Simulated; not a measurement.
Geometry relaxation, with input and output: BPH4ClF (part 2 of 2)

Continued. System: BPH4ClF. Method: RKS BHLYP-D4/6-31G*. The input holds or restrains some coordinates. It belongs to a series of runs on one base structure; here: pulled along the bonds that form and break, towards end A.

**Trajectory as extended XYZ (Å, eV, eV/Å), 9 frames, from step=1 to step=9**
```
8
Properties=species:S:1:pos:R:3:forces:R:3 step=1 energy=-25264.77484
B     0.0000    0.0000    0.0000    0.6408  -4.8289  -0.3392
Cl    0.0000    0.0000    2.2100    0.0825   7.3775   1.6134
H     1.0305    0.0000   -0.5950    0.0845   1.8187   0.7037
F    -1.1431    0.0000   -0.6600   -0.5912   1.6276   0.5399
P     0.0924   -2.0952    0.6969    0.8820  -2.8037  -4.8292
H    -0.6759   -2.9172   -0.1694    0.4390  -0.2330   0.4376
H     1.4420   -2.5368    0.6936   -0.4755  -0.2164  -0.4974
H     0.0567   -1.2871    1.8353   -1.0621  -2.7419   2.3711
8
Properties=species:S:1:pos:R:3:forces:R:3 step=2 energy=-25265.71235
B    -0.0028    0.1106    0.0213    0.0693  -3.6267   0.3736
Cl   -0.0044    0.1930    2.1766   -0.0165   3.3469  -1.2413
H     1.0295    0.0193   -0.5860   -0.2080   1.4209   0.8246
F    -1.1452    0.0167   -0.6516    0.2000   1.4160   1.0005
P     0.1029   -2.2602    0.7126    1.6162   0.4698  -1.5775
H    -0.6800   -2.9338   -0.1772   -0.4758  -0.8850   0.0784
H     1.4511   -2.5472    0.6873    0.1954  -0.8191  -0.5120
H     0.0515   -1.4347    1.8285   -1.3806  -1.3227   1.0536
8
Properties=species:S:1:pos:R:3:forces:R:3 step=3 energy=-25266.21919
B    -0.0089    0.2175    0.0540   -0.0045  -2.8159   0.4637
Cl   -0.0097    0.3765    2.1112   -0.1375   1.8310  -2.4978
H     1.0237    0.0301   -0.5748   -0.5806   1.3188   1.0207
F    -1.1391    0.0285   -0.6382    0.6753   1.3672   1.3471
P     0.1256   -2.3807    0.7246    1.4299   0.5335  -0.0057
H    -0.6884   -2.9438   -0.1773   -0.9025  -0.7609  -0.3865
H     1.4596   -2.5587    0.6820    0.9828  -0.9133  -0.7019
H     0.0398   -1.6056    1.8301   -1.4629  -0.5605   0.7603
8
Properties=species:S:1:pos:R:3:forces:R:3 step=4 energy=-25266.78733
B    -0.0134    0.3063    0.0845    0.0931  -2.5016   0.1530
Cl   -0.0145    0.5441    2.0156   -0.1869   0.9568  -2.6080
H     1.0122    0.0505   -0.5571   -0.7052   1.3027   1.1007
F    -1.1290    0.0498   -0.6159    0.7425   1.3283   1.4300
P     0.1532   -2.5049    0.7425    0.7419  -0.2155   1.1229
H    -0.7046   -2.9516   -0.1877   -0.7118  -0.2074  -0.6025
H     1.4841   -2.5738    0.6674    1.3160  -0.6076  -0.9493
H     0.0146   -1.7568    1.8621   -1.2895  -0.0556   0.3531
8
Properties=species:S:1:pos:R:3:forces:R:3 step=5 energy=-25267.81224
B    -0.0042    0.3030    0.0917   -0.3159  -0.9570   0.0542
Cl   -0.0177    0.6895    1.8855   -0.0889   0.3610  -1.5999
H     1.0056    0.1127   -0.5312   -0.2769   0.5927   0.6111
F    -1.1370    0.1169   -0.5807    0.6704   0.6229   0.9672
P     0.1775   -2.6808    0.8251    0.8443  -1.7440   1.2764
H    -0.7346   -2.9310   -0.2303    0.6353   1.0263   0.4135
H     1.5736   -2.5843    0.6085   -0.9096   0.2080  -0.6715
H    -0.0607   -1.8625    1.9428   -0.5586  -0.1098  -1.0510
8
Properties=species:S:1:pos:R:3:forces:R:3 step=6 energy=-25268.72339
B     0.0016    0.1713    0.1125   -0.5981   1.3362  -0.1116
Cl   -0.0191    0.7478    1.8241    0.0130  -0.2189  -0.9265
H     1.0086    0.1370   -0.5120   -0.0266  -0.3469   0.3749
F    -1.1422    0.1547   -0.5553    0.6179  -0.3262   0.6864
P     0.2167   -2.8447    0.9226   -0.3489  -1.8931   0.9249
H    -0.6733   -2.8076   -0.2038    0.7887   0.9363   0.5616
H     1.5290   -2.5352    0.5350   -0.4539   0.5983  -0.4229
H    -0.1186   -1.8596    1.8883    0.0078  -0.0856  -1.0868
8
Properties=species:S:1:pos:R:3:forces:R:3 step=7 energy=-25269.12567
B     0.0239    0.0920    0.1356   -0.9382   1.7965  -0.0858
Cl   -0.0198    0.7775    1.8041    0.1109  -0.4185  -0.8100
H     1.0334    0.0875   -0.4820   -0.0330  -0.4980   0.2922
F    -1.1359    0.0326   -0.5072    0.8486  -0.4217   0.5825
P     0.2295   -2.9527    0.9823   -0.6963   0.2563  -0.5584
H    -0.6170   -2.6205   -0.1773    0.8285  -0.1453   1.0407
H     1.4455   -2.4243    0.4588   -0.4546   0.0919   0.1640
H    -0.1571   -1.8284    1.7971    0.3341  -0.6611  -0.6252
8
Properties=species:S:1:pos:R:3:forces:R:3 step=8 energy=-25269.23290
B    -0.0133    0.0760    0.0845    0.0540   1.2408   1.2337
Cl    0.0547    0.7011    1.8001   -0.0926  -0.2319  -1.1683
H     1.0085   -0.0280   -0.4874   -0.0947  -0.2064  -0.1212
F    -1.1833   -0.0184   -0.4788    0.1235  -0.1392  -0.0014
P     0.1994   -2.9286    0.9300    0.0249  -0.1868   0.1207
H    -0.5298   -2.4405   -0.1757    0.1192  -0.0657   0.0392
H     1.4294   -2.3376    0.5629   -0.1175  -0.0690  -0.0553
H    -0.1630   -1.8603    1.7758   -0.0169  -0.3419  -0.0475
8
Properties=species:S:1:pos:R:3:forces:R:3 step=9 energy=-25269.26129
B    -0.0061    0.0942    0.1119   -0.0483   0.9253   1.0439
Cl    0.0357    0.7452    1.8103    0.0098  -0.1884  -1.1340
H     1.0022   -0.0765   -0.4706   -0.0459  -0.0255   0.0196
F    -1.1728   -0.0307   -0.4544    0.0727  -0.0363   0.0007
P     0.2013   -2.9157    0.9343   -0.0416  -0.3198   0.1928
H    -0.5116   -2.4751   -0.1946   -0.0198  -0.0242   0.0016
H     1.4242   -2.3538    0.5222    0.0060   0.0181   0.0348
H    -0.1703   -1.8239    1.7522    0.0671  -0.3492  -0.1594
```

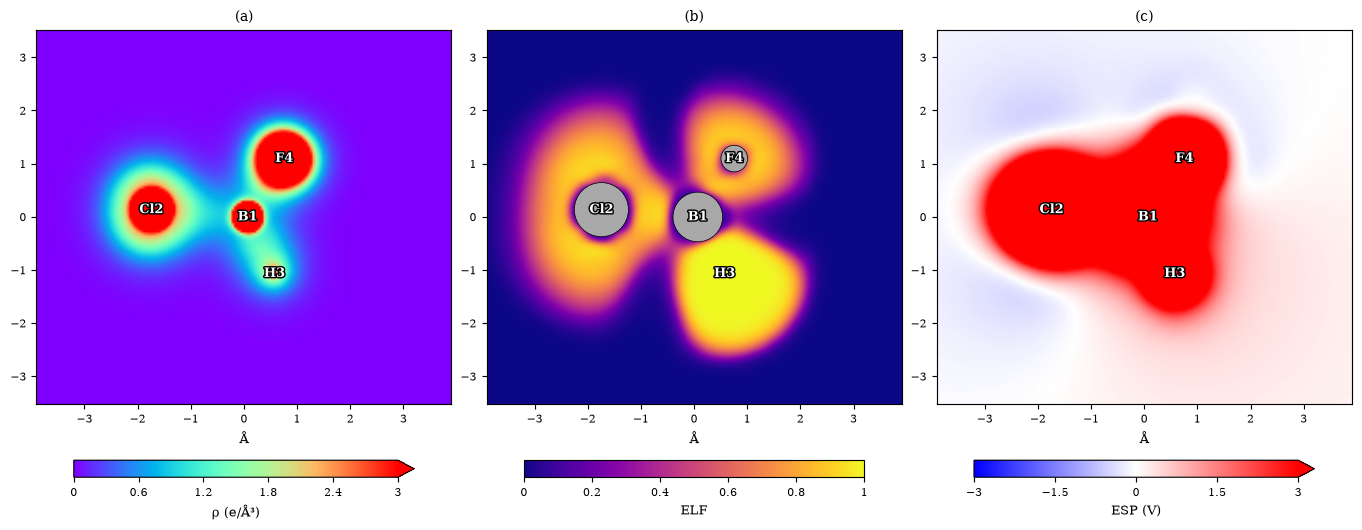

*(a) electron density; (b) electron localisation function; (c) molecular electrostatic potential on the plane of atoms Cl2, B1 and H3. Grey discs, where drawn, cover atomic cores.*

The section cuts through B, Cl, H and F sites. B–H (1.18 Å): ρ at the midpoint is about 1.4 e/Å³; the ELF climbs to about 1 towards the hydrogen, as it does in any bond to H; a covalent bond by its length.

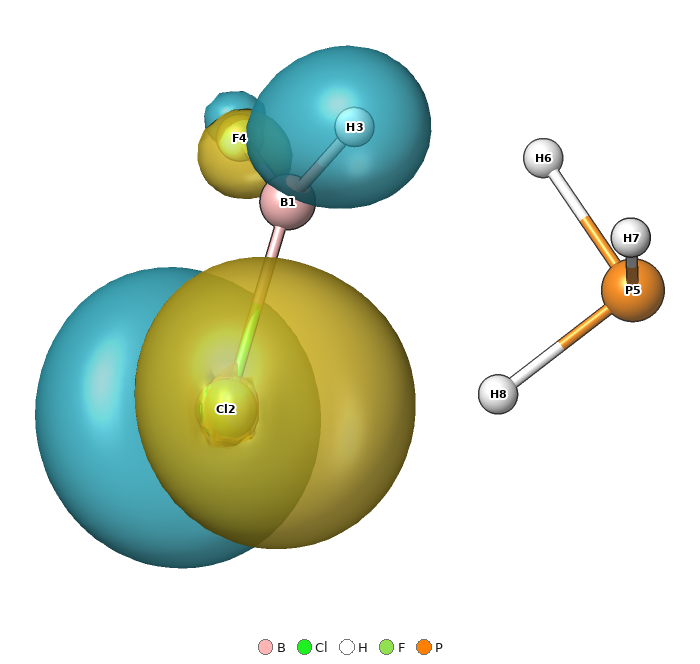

*One frontier orbital at ±0.1 Å⁻³ᐟ² (yellow and cyan are the two phases), seen at a tilt.*

The HOMO−1, at −10.55 eV.

The run was set up as follows.

**Input file**
```yaml
crystal:
  periodic: [false, false, false]
  atoms:
    - { symbol: B, position_ang: [0.0, 0.0, 0.0] }
    - { symbol: Cl, position_ang: [0.0, 0.0, 2.21] }
    - { symbol: H, position_ang: [1.0305, 0.0, -0.595] }
    - { symbol: F, position_ang: [-1.1431, 0.0, -0.66] }
    - { symbol: P, position_ang: [0.0924, -2.0952, 0.6969] }
    - { symbol: H, position_ang: [-0.6759, -2.9172, -0.1694] }
    - { symbol: H, position_ang: [1.442, -2.5368, 0.6936] }
    - { symbol: H, position_ang: [0.0567, -1.2871, 1.8353] }
basis:
  gaussian: { orbitals: "6-31G*" }
hamiltonian:
  xc: { name: BHLYP }
  dispersion: d4
relax:
  f_tol: 0.15
  max_steps: 25
  restrain:
    - { distance: [0, 4], at: 3.11, k: 30.0 }
    - { distance: [7, 1], at: 2.57, k: 30.0 }
    - { distance: [0, 1], at: 1.86, k: 30.0 }
    - { distance: [7, 4], at: 1.42, k: 30.0 }
output:
  orbitals: {}
```

Launch command:
```bash
dft run input.yaml --threads 2 --pin off --max-ram 3072MiB --backend cpu --events-out ev --progress --plain --runs-dir out
```

**Key numbers**

```csv
quantity,value
outcome,converged under the restraints of the input
total energy,−25269.2614 eV
mean-field energy,−25269.0661 eV
"largest force (length of the vector) at the end, held atoms and coordinates included",1.396 eV/Å
hardware,"2 threads of Arm Neoverse V1, 24 GiB of memory available, shared host"
wall time,19 s (CPU time 37 s)
peak memory,0.15 GiB
```
